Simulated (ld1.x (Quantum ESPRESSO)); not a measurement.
# A PAW potential for lead, from input to tests

Task: generate the file, and judge it by its errors in other configurations, its logarithmic derivatives, its ghosts and its cutoff.

Method: ld1.x (Quantum ESPRESSO) 7.5, PBE, scalar-relativistic.

**1. The design**

Typed settings, in words:

```json
{
 "element": "lead (Pb, Z = 82)",
 "type": "PAW",
 "frozen core": "[Kr] 4d10 4f14 5s2",
 "valence charge": "20",
 "reference configuration": "5p6 5d10 6s2 6p2",
 "partial waves": "6s (bound): rcut 1.95, rcutus 2.20 bohr; 6s channel at 1.35 Ry: rcut 1.95, rcutus 2.20 bohr; 5p (bound): rcut 1.25, rcutus 1.55 bohr; 6p (bound): rcut 1.25, rcutus 1.55 bohr; 5d (bound): rcut 1.40, rcutus 1.70 bohr; 5d channel at 0.85 Ry: rcut 1.40, rcutus 1.70 bohr",
 "local potential": "all-electron potential smoothed inside 2.00 bohr (lloc = -1)",
 "core correction": "a·sin(br)/r model core, default radius (core density twice the valence density)",
 "augmentation charge": "BESSEL, radius 1.45 bohr"
}
```

The nodes and maxima of the atom's own shells, from an earlier all-electron run, set the scale for the radii.

All-electron outer shells of the reference configuration (PBE, scalar-relativistic, ld1.x):

```csv
shell,level (eV),outermost node (bohr),outermost maximum (bohr)
5s,-144.16,0.45,0.79
4f,-132.89,–,0.35
5p,-85.83,0.49,0.88
5d,-21.18,0.52,1.07
6s,-12.04,1.01,1.95
6p,-3.50,1.18,2.67
```

**2. Generating the potential**

Pb.in

```
 &input
   title='Pb', zed=82., rel=1, dft='PBE', iswitch=3,
   config='[Xe] 4f14 5d10 6s2 6p2',
   nld=3, rlderiv=2.40, eminld=-8.0, emaxld=5.0, deld=0.04
 /
 &inputp
   pseudotype=3, lpaw=.true., tm=.true., lloc=-1, rcloc=2.00,
   nlcc=.true.,
   which_augfun='BESSEL', rmatch_augfun=1.45,
   file_pseudopw='Pb.UPF', file_wfcaegen='ae.wfc', file_wfcncgen='nc.wfc', file_beta='beta', file_chi='chi', file_wfcusgen='us.wfc'
 /
6
6S  1  0   2.00   0.00  1.95  2.20  0.0
6S  1  0   0.00   1.35  1.95  2.20  0.0
5P  2  1   6.00   0.00  1.25  1.55  0.0
6P  3  1   2.00   0.00  1.25  1.55  0.0
5D  3  2  10.00   0.00  1.40  1.70  0.0
5D  3  2   0.00   0.85  1.40  1.70  0.0
 &test
   configts(1)='5p6 5d10 6s2 6p2'
 /
```

Launch:

```sh
$ ld1.x < Pb.in > Pb.out
```

The output, Pb.out (without the banner and most projector matrices):

```text
     Program LD1 v.7.5
     --------------------------- All-electron run ----------------------------

     Pb
     scalar relativistic calculation

     atomic number is 82.00
     dft =PBE   lsd =0 sic =0 latt =0  beta=0.20 tr2=1.0E-14
     Exchange-correlation= PBE
                           (   1   4   3   4   0   0   0)
     mesh =1281 r(mesh) =  98.81810 a.u. xmin = -7.00 dx = 0.01250
     1 Ry =  13.60569312 eV, c = 137.03599908

     n l     nl                  e(Ry)          e(Ha)          e(eV)
     1 0     1S 1( 2.00)     -6478.0679     -3239.0339    -88138.6038
     2 0     2S 1( 2.00)     -1158.6573      -579.3286    -15764.3356
     2 1     2P 1( 6.00)      -993.6451      -496.8225    -13519.2297
     3 0     3S 1( 2.00)      -278.1385      -139.0693     -3784.2672
     3 1     3P 1( 6.00)      -230.8358      -115.4179     -3140.6813
     4 0     4S 1( 2.00)       -62.9731       -31.4865      -856.7923
     4 1     4P 1( 6.00)       -47.4752       -23.7376      -645.9325
     3 2     3D 1(10.00)      -182.6494       -91.3247     -2485.0723
     5 0     5S 1( 2.00)       -10.5956        -5.2978      -144.1611
     5 1     5P 1( 6.00)        -6.3087        -3.1544       -85.8346
     4 2     4D 1(10.00)       -29.5533       -14.7766      -402.0927
     4 3     4F 1(14.00)        -9.7674        -4.8837      -132.8923
     5 2     5D 1(10.00)        -1.5565        -0.7782       -21.1771
     6 0     6S 1( 2.00)        -0.8849        -0.4425       -12.0398
     6 1     6P 1( 2.00)        -0.2571        -0.1285        -3.4974

     final scf error:  3.7E-15 reached in  31 iterations

     Etot =  -41763.824751 Ry,  -20881.912375 Ha, -568225.783203 eV

     Ekin =   47222.243069 Ry,   23611.121535 Ha,  642491.347777 eV
     Encl = -104292.783425 Ry,  -52146.391713 Ha,-1418975.606225 eV
     Eh   =   16079.498780 Ry,    8039.749390 Ha,  218772.725967 eV
     Exc  =    -772.783175 Ry,    -386.391587 Ha,  -10514.250723 eV

     normalization and overlap integrals

     s(1S/1S) =  1.000000  <r> =   0.0160  <r2> =    0.0004  r(max) =   0.0099
     s(2S/2S) =  1.000000  <r> =   0.0676  <r2> =    0.0054  r(max) =   0.0575
     s(2P/2P) =  1.000000  <r> =   0.0614  <r2> =    0.0046  r(max) =   0.0476
     s(3S/3S) =  1.000000  <r> =   0.1745  <r2> =    0.0348  r(max) =   0.1601
     s(3P/3P) =  1.000000  <r> =   0.1765  <r2> =    0.0361  r(max) =   0.1622
     s(4S/4S) =  1.000000  <r> =   0.3842  <r2> =    0.1665  r(max) =   0.3609
     s(4P/4P) =  1.000000  <r> =   0.4100  <r2> =    0.1909  r(max) =   0.3842
     s(3D/3D) =  1.000000  <r> =   0.1599  <r2> =    0.0299  r(max) =   0.1311
     s(5S/5S) =  1.000000  <r> =   0.8534  <r2> =    0.8160  r(max) =   0.7932
     s(5P/5P) =  1.000000  <r> =   0.9771  <r2> =    1.0769  r(max) =   0.8766
     s(4D/4D) =  1.000000  <r> =   0.4310  <r2> =    0.2143  r(max) =   0.3890
     s(4F/4F) =  1.000000  <r> =   0.4539  <r2> =    0.2467  r(max) =   0.3520
     s(5D/5D) =  1.000000  <r> =   1.3050  <r2> =    1.9863  r(max) =   1.0707
     s(6S/6S) =  1.000000  <r> =   2.3105  <r2> =    6.0709  r(max) =   1.9509
     s(6P/6P) =  1.000000  <r> =   3.3779  <r2> =   13.3649  r(max) =   2.6665

     ------------------------ End of All-electron run ------------------------

     --------------------- Generating PAW atomic setup --------------------

      Generating local potential from pseudized AE potential:
      Matching radius rcloc =   2.0000

      Local pseudo, rcloc= 2.000 Estimated cut-off energy=     6.29 Ry

      Computing core charge for nlcc:

       r > 0.71 : true rho core
       r < 0.71 : rho core = a sin(br)/r    a=  56.12  b=   3.72

      Integrated core pseudo-charge :  15.03
      Wfc-us  6S rcutus= 2.211  Estimated cut-off energy=     9.54 Ry
      Wfc-us  6S rcutus= 2.211  Estimated cut-off energy=    14.50 Ry
      Wfc-us  5P rcutus= 1.558  Estimated cut-off energy=    35.70 Ry
      Wfc-us  6P rcutus= 1.558  Estimated cut-off energy=    65.87 Ry
      Wfc-us  5D rcutus= 1.679  Estimated cut-off energy=    41.84 Ry
      Wfc-us  5D rcutus= 1.679  Estimated cut-off energy=    64.44 Ry

     Required augmentation: BESSEL   radius:    1.450000
     Suggested rho cutoff for augmentation:  46.36 Ry

     Estimated PAW energy =-1035.780746 Ryd

     The PAW screened D coefficients
     2.50560     2.31390     0.00000     0.00000     0.00000     0.00000
     2.31390     2.17819     0.00000     0.00000     0.00000     0.00000
     0.00000     0.00000    -4.18470    -0.51436     0.00000     0.00000
     0.00000     0.00000    -0.51436    -0.77392     0.00000     0.00000
     0.00000     0.00000     0.00000     0.00000    -2.14120    -1.45107
     0.00000     0.00000     0.00000     0.00000    -1.45107    -1.28802

     The PAW descreened D coefficients (US)
    -0.47837    -0.38892     0.00000     0.00000     0.00000     0.00000
    -0.38892    -0.28623     0.00000     0.00000     0.00000     0.00000
     0.00000     0.00000    -3.70680    -2.17923     0.00000     0.00000
     0.00000     0.00000    -2.17923    -2.07494     0.00000     0.00000
     0.00000     0.00000     0.00000     0.00000    -0.86951    -1.06382
     0.00000     0.00000     0.00000     0.00000    -1.06382    -1.41450

     ------------------- End of pseudopotential generation -------------------

     [... the all-electron block is printed once more ...]


     Computing logarithmic derivative in   2.39780
     Computing logarithmic derivative in   2.39780
     Computing the partial wave expansion
     R is outside the sphere for l=    0 j= 0.00
     R is outside the sphere for l=    0 j= 0.00
     R is outside the sphere for l=    1 j= 0.00
     R is outside the sphere for l=    1 j= 0.00
     R is outside the sphere for l=    2 j= 0.00
     R is outside the sphere for l=    2 j= 0.00

     ---------------------- Testing the pseudopotential ----------------------

     Pb
     scalar relativistic calculation

     atomic number is 82.00   valence charge is 20.00
     dft = SLA  PW   PBX  PBC   lsd =0 sic =0 latt =0  beta=0.20 tr2=1.0E-14
     mesh =1281 r(mesh) =  98.81810 xmin = -7.00 dx = 0.01250

     n l     nl             e AE (Ry)        e PS (Ry)    De AE-PS (Ry)
     2 1     5P   1( 6.00)       -6.30873       -6.30866       -0.00007
     3 2     5D   1(10.00)       -1.55649       -1.55644       -0.00004
     1 0     6S   1( 2.00)       -0.88491       -0.88490       -0.00001
     3 1     6P   1( 2.00)       -0.25706       -0.25705       -0.00001

     eps = 9.5E-15  iter =  6

     Etot =  -41763.824751 Ry,  -20881.912375 Ha, -568225.783203 eV
     Etotps = -1035.780754 Ry,    -517.890377 Ha,  -14092.515086 eV

     Ekin =     512.752269 Ry,     256.376135 Ha,    6976.350022 eV
     Encl =   -1029.707421 Ry,    -514.853710 Ha,  -14009.883172 eV
     Ehrt =     253.957782 Ry,     126.978891 Ha,    3455.271654 eV
     Ecxc =    -772.783385 Ry,    -386.391693 Ha,  -10514.253590 eV
     (Ecc =     -43.246753 Ry,     -21.623377 Ha,    -588.402050 eV)

     ---------------------- End of pseudopotential test ----------------------
```

Wall time 3 s (1 thread, shared host). This counts the later configuration tests of the new file too.

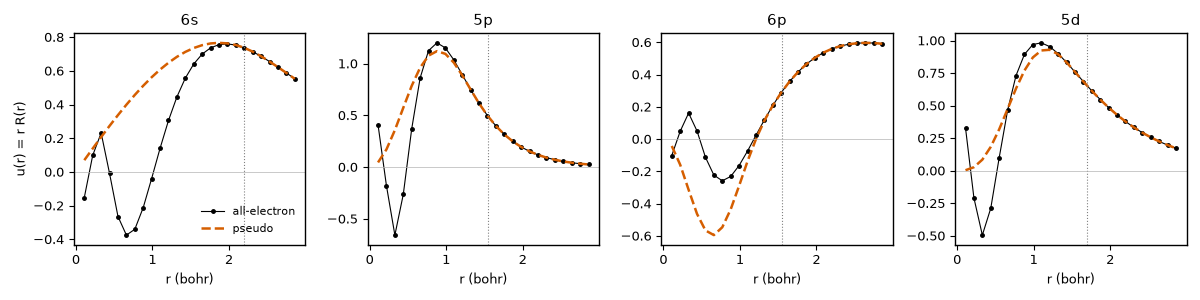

All-electron and pseudo partial waves (6s, 5p, 6p, 5d), with the matching radii dotted. The curves join 26 sampled radii, too few to resolve the innermost nodes.

**3. Configuration tests**

Pb.test.in

```
 &input
   title='Pb', zed=82., rel=1, dft='PBE', iswitch=2,
   config='[Xe] 4f14 5d10 6s2 6p2'
 /
 &test
   file_pseudo='Pb.UPF', nconf=8,
   configts(1)='5p6 5d10 6s2 6p2',
   configts(2)='5p6 5d10 6s2 6p1',
   configts(3)='5p6 5d10 6s2 6p0',
   configts(4)='5p6 5d10 6s1 6p0',
   configts(5)='5p6 5d10 6s0 6p0',
   configts(6)='5p6 5d9 6s2 6p3',
   configts(7)='5p6 5d10 6s1 6p3',
   configts(8)='5p6 5d10 6s2 6p2.3'
 /
```

Launch:

```sh
$ ld1.x < Pb.test.in > Pb.test.out
```

Pb.test.out, the pseudopotential blocks:

```text
     ---------------------- Testing the pseudopotential ----------------------

     Pb
     scalar relativistic calculation

     atomic number is 82.00   valence charge is 20.00
     dft =SLA  PW   PBX  PBC   lsd =0 sic =0 latt =0  beta=0.20 tr2=1.0E-14
     mesh =1281 r(mesh) =  98.81810 xmin = -7.00 dx = 0.01250

     n l     nl             e AE (Ry)        e PS (Ry)    De AE-PS (Ry)
     2 1     5P   1( 6.00)       -6.30873       -6.30866       -0.00007
     3 2     5D   1(10.00)       -1.55649       -1.55644       -0.00004
     1 0     6S   1( 2.00)       -0.88491       -0.88490       -0.00001
     3 1     6P   1( 2.00)       -0.25706       -0.25705       -0.00001

     eps = 9.6E-15  iter =  6

     Etot =  -41763.824751 Ry,  -20881.912375 Ha, -568225.783203 eV
     Etotps = -1035.780754 Ry,    -517.890377 Ha,  -14092.515086 eV

     Ekin =     512.752269 Ry,     256.376135 Ha,    6976.350022 eV
     Encl =   -1029.707421 Ry,    -514.853710 Ha,  -14009.883171 eV
     Ehrt =     253.957782 Ry,     126.978891 Ha,    3455.271654 eV
     Ecxc =    -772.783385 Ry,    -386.391693 Ha,  -10514.253590 eV
     (Ecc =     -43.246753 Ry,     -21.623377 Ha,    -588.402050 eV)

     ---------------------- End of pseudopotential test ----------------------

     ---------------------- Testing the pseudopotential ----------------------

     Pb
     [...]
     n l     nl             e AE (Ry)        e PS (Ry)    De AE-PS (Ry)
     2 1     5P   1( 6.00)       -6.87500       -6.87411       -0.00089
     3 2     5D   1(10.00)       -2.12059       -2.12026       -0.00034
     1 0     6S   1( 2.00)       -1.41319       -1.41346        0.00028
     3 1     6P   1( 1.00)       -0.72442       -0.72431       -0.00011

     eps = 6.0E-15  iter = 11

     Etot =  -41763.341466 Ry,  -20881.670733 Ha, -568219.207783 eV
     Etotps = -1035.297304 Ry,    -517.648652 Ha,  -14085.937410 eV
     dEtot_ae =       0.483284 Ry
     dEtot_ps =       0.483450 Ry,   Delta E=      -0.000166 Ry

     [...]
     ---------------------- End of pseudopotential test ----------------------

     ---------------------- Testing the pseudopotential ----------------------

     Pb
     [...]
     n l     nl             e AE (Ry)        e PS (Ry)    De AE-PS (Ry)
     2 1     5P   1( 6.00)       -7.54184       -7.53906       -0.00278
     3 2     5D   1(10.00)       -2.78165       -2.78051       -0.00114
     1 0     6S   1( 2.00)       -2.01698       -2.01788        0.00090
     3 1     6P   1( 0.00)       -1.26226       -1.26178       -0.00049

     eps = 4.6E-15  iter = 13

     Etot =  -41762.353306 Ry,  -20881.176653 Ha, -568205.763175 eV
     Etotps = -1034.308923 Ry,    -517.154461 Ha,  -14072.489798 eV
     dEtot_ae =       1.471445 Ry
     dEtot_ps =       1.471832 Ry,   Delta E=      -0.000387 Ry

     [...]
     ---------------------- End of pseudopotential test ----------------------

     ---------------------- Testing the pseudopotential ----------------------

     Pb
     [...]
     n l     nl             e AE (Ry)        e PS (Ry)    De AE-PS (Ry)
     2 1     5P   1( 6.00)       -8.41389       -8.41484        0.00095
     3 2     5D   1(10.00)       -3.63340       -3.63372        0.00032
     1 0     6S   1( 1.00)       -2.75538       -2.75507       -0.00031
     3 1     6P   1( 0.00)       -1.91770       -1.91788        0.00018

     eps = 9.0E-15  iter = 15

     Etot =  -41759.971226 Ry,  -20879.985613 Ha, -568173.353321 eV
     Etotps = -1031.925726 Ry,    -515.962863 Ha,  -14040.064752 eV
     dEtot_ae =       3.853525 Ry
     dEtot_ps =       3.855028 Ry,   Delta E=      -0.001503 Ry

     [...]
     ---------------------- End of pseudopotential test ----------------------

     ---------------------- Testing the pseudopotential ----------------------

     Pb
     [...]
     n l     nl             e AE (Ry)        e PS (Ry)    De AE-PS (Ry)
     2 1     5P   1( 6.00)       -9.33853       -9.34091        0.00239
     3 2     5D   1(10.00)       -4.53253       -4.53337        0.00084
     1 0     6S   1( 0.00)       -3.52955       -3.52915       -0.00040
     3 1     6P   1( 0.00)       -2.61115       -2.61137        0.00023

     eps = 2.8E-15  iter =  8

     Etot =  -41756.832613 Ry,  -20878.416307 Ha, -568130.650327 eV
     Etotps = -1028.786465 Ry,    -514.393233 Ha,  -13997.352932 eV
     dEtot_ae =       6.992137 Ry
     dEtot_ps =       6.994289 Ry,   Delta E=      -0.002152 Ry

     [...]
     ---------------------- End of pseudopotential test ----------------------
```

3 tests gave no usable energy difference (5p6 5d9 6s2 6p3; 5p6 5d10 6s1 6p3; 5p6 5d10 6s2 6p2.3); the test run stopped with "negative rho".

Excitation and ionisation energies from 5p6 5d10 6s2 6p2, with the error of the potential.

```tsv
valence configuration	charge	ΔE all-electron (eV)	error AE − PS (meV)
5p6 5d10 6s2 6p1	+1	6.575	-2.3
5p6 5d10 6s2 6p0	+2	20.020	-5.3
5p6 5d10 6s1 6p0	+3	52.430	-20
5p6 5d10 6s0 6p0	+4	95.133	-29
```

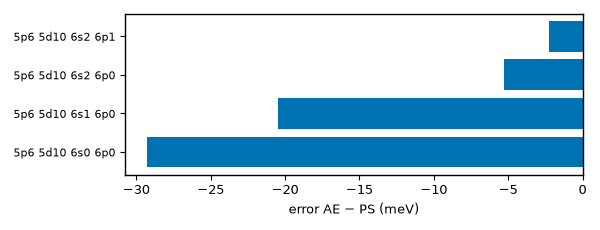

Error of the potential in each test configuration.

**4. Does it scatter like the atom?**

Taken from the files of the generation run. The phase is arctan(r·u′/u) with u = r·R, unwrapped, with energies in Ry. A pole is an energy at which the radial function vanishes at the test radius. The pseudo phase is shifted by a multiple of π to meet the all-electron one at the reference energy. Levels narrower than the energy grid can be missing from the poles. The last column is the largest difference on the grid between −1 and +1 Ry.

| channel | radius (bohr) | reference (Ry) | poles AE | poles PS | window around the reference with phases within 0.05 rad (Ry) | largest difference near zero (rad) |
| --- | --- | --- | --- | --- | --- | --- |
| s | 2.40 | -0.88 | 1.15 | 1.15, 1.90 | below 1.9 | 0.000 |
| p | 2.40 | -0.26 | -6.28, 3.21 | -6.28, 3.19 | the whole range | 0.000 |
| d | 2.40 | -1.56 | -1.29 | -1.29 | the whole range | 0.000 |

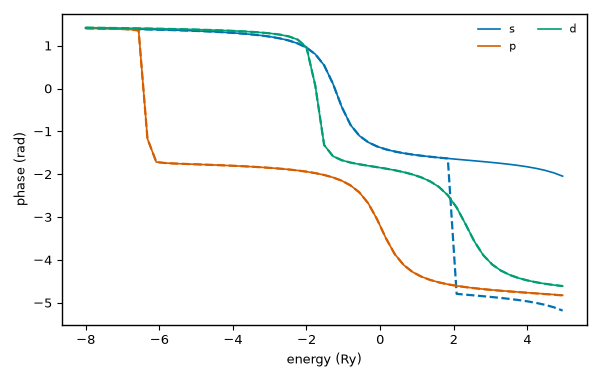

Phases by channel: all-electron solid, pseudo dashed.

**5. Plane-wave convergence, by spherical Bessel functions**

A separate test, outside the generator: the pseudo-atom's Hamiltonian at the reference potential is diagonalised in spherical Bessel functions j_l(qr) that vanish at 20 bohr, with q² up to the cutoff.

All-electron valence levels (Ry): 6s -0.8849, 5p -6.3087, 6p -0.2571, 5d -1.5565. The lowest levels of each channel (Ry) by cutoff; the last column sums, over occupied levels, occupation times the distance from the level at 400 Ry. A positive value at high cutoff is not a bound level.

```
cutoff (Ry)     s #1     p #1     p #2     d #1    f #1  Σ f·Δε (mRy)
          8  -0.8847  -4.7089  -0.1057  -0.4210  0.1025       21258.1
         12  -0.8848  -5.6801  -0.1494  -0.9388  0.1025       10165.4
         18  -0.8849  -6.1601  -0.1837  -1.3651  0.1025        2952.6
         25  -0.8849  -6.2844  -0.2037  -1.5025  0.1025         793.4
         35  -0.8850  -6.3072  -0.2283  -1.5533  0.1025          99.6
         45  -0.8850  -6.3077  -0.2503  -1.5556  0.1025          29.1
         55  -0.8850  -6.3084  -0.2562  -1.5561  0.1025           8.4
         70  -0.8850  -6.3086  -0.2566  -1.5564  0.1025           2.6
         90  -0.8850  -6.3087  -0.2570  -1.5565  0.1025           0.9
        110  -0.8850  -6.3087  -0.2571  -1.5565  0.1025           0.5
        400  -0.8850  -6.3088  -0.2571  -1.5565  0.1025           0.0
```

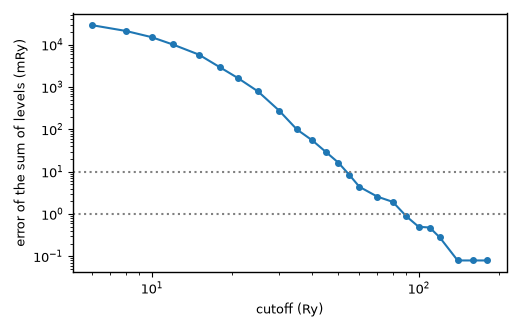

Occupation-weighted error of the valence levels against the cutoff; the dotted lines mark 10 and 1 mRy.

The sum stays within 10 mRy from 55 Ry and within 1 mRy from 90 Ry. The sum leaves out empty levels, which can need more. Ghost test: no level below the all-electron spectrum of its channel (s, p, d, f tested).

**6. Summary of results**

```
                                                quantity                                             value
               cutoffs for 10 and 1 mRy, occupied levels                                   55 Ry and 90 Ry
                                            bound ghosts                                        none found
                            largest test error (AE − PS)  -29 meV, for 5p6 5d10 6s0 6p0 (3 tests unsolved)
largest phase difference near zero energy, channels read                                         0.000 rad
         lowest eigenvalue of the overlap (Bessel basis)                                         0.101 (p)
```

In words: The worst unpolarised test, 5p6 5d10 6s0 6p0, is off by 29 meV on 95.1 eV; by total energies transferability rates as fair where solved. That test lies far up in energy; among those under 40 eV, nearer to bonding, the largest error is 5.3 meV. The test run broke off, so later configurations gave nothing; the verdict rests on few tests. By its cutoff, 55 Ry for the looser tolerance, it is of middling hardness. It is free of bound ghosts as far as tested. Near zero energy the phases of the channels with partial waves agree within 0.001 rad. The pseudo curves have a pole with no partner nearby in the atom's: s at 1.90 Ry. At positive energy that is a spurious or a displaced resonance.
